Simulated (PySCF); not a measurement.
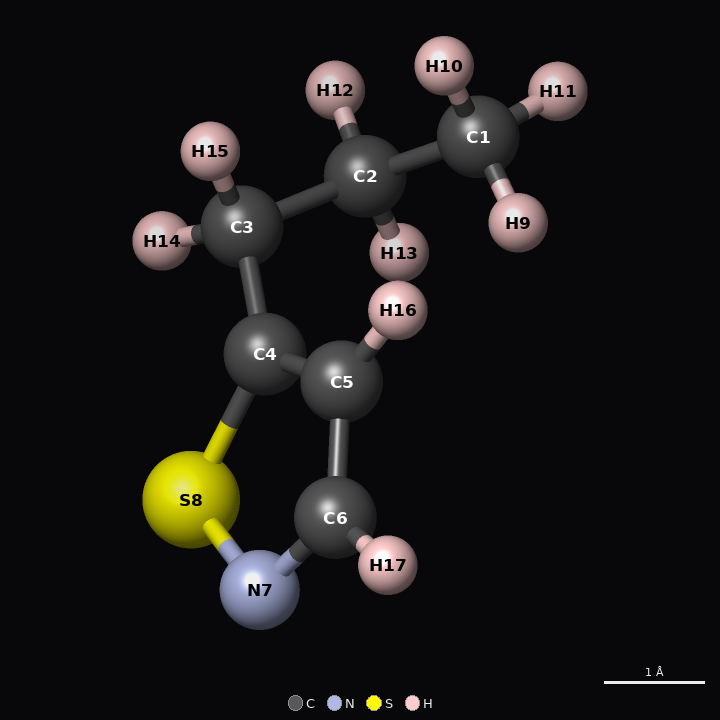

Numbered structure. Geometry: an image of a reaction path computed with GFN2-xTB, not a minimum.

Give the bond lengths. Leave out bonds to hydrogen.

| bond | length (Å) | order |
| --- | --- | --- |
| C1–C2 | 1.523 | single |
| C2–C3 | 1.537 | single |
| C3–C4 | 1.489 | single |
| C4–C5 | 1.370 | aromatic |
| C4–S8 | 1.728 | aromatic |
| C5–C6 | 1.407 | aromatic |
| C6–N7 | 1.306 | aromatic |
| N7–S8 | 1.629 | aromatic |

Run time: the PBE0/pcSseg-1 NMR shielding run behind this (17 atoms in its input) took 22 s of wall time on one thread of AMD EPYC 7B13, with a peak memory of 0.87 GiB. The host was shared with other jobs.
